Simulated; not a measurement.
# Layer-resolved density of states of La/Al(110)

The density of states of La/Al(110), projected onto the atoms of each layer (PBE, 4 × 5 k-points in the plane). Symbols along the top name the layers, the dashed line is the Fermi level. The brightest or darkest 1 % of values share one colour.

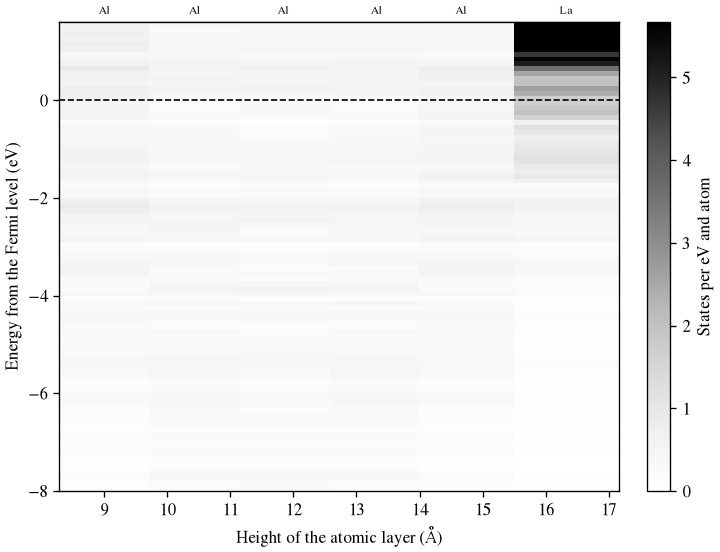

Within 1 eV of the Fermi level the La layer at 16.3 Å (one atom a cell, where full layers have four) has the most states, 2.24 per eV and atom, and the Al layers at 10.4, 11.8 and 13.3 Å the fewest, 0.38. There is one La atom to 46.4 Å² of surface. La sits on the upper face alone, in hollows; whether it would rather sit elsewhere isn't told here. The lower face is bare. Only some of the empty bands were computed, so the map stops below the last of them and may lack states near its top.

Cost of the run (relaxation of atoms and DOS, PBE, LaAl20, 21 atoms, k-mesh 4×5×1, cutoff 420 eV): 2.9 min of wall time on 4 threads of Arm Neoverse V1, shared host.
